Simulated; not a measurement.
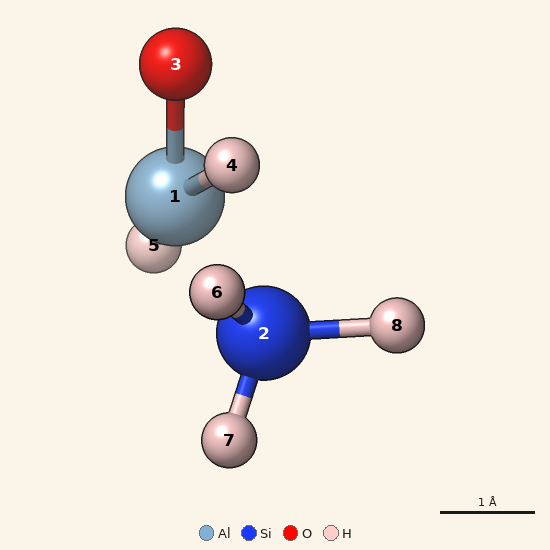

The picture comes from a calculation with the program.

Orthographic view. Atoms fade into the background with distance from the viewer. Geometry: atoms displaced at random (about 0.13 Å) from a stationary point of GFN2-xTB.

List all interatomic distances (Å) as a matrix.

```tsv
atom	Al1	Si2	O3	H4	H5	H6	H7	H8
Al1	0.00							
Si2	2.85	0.00						
O3	1.81	3.21	0.00					
H4	1.75	1.93	1.32	0.00				
H5	1.53	3.97	3.21	3.26	0.00			
H6	3.44	1.20	3.25	2.14	4.75	0.00		
H7	3.52	1.20	4.21	3.01	4.34	1.85	0.00	
H8	3.62	1.43	3.85	2.56	4.66	2.14	2.17	0.00
```

Cost: the CCSD(T)/def2-TZVPP run behind this (8 atoms in its input) took 62 s on 4 threads (processor not recorded). The program was a development build.
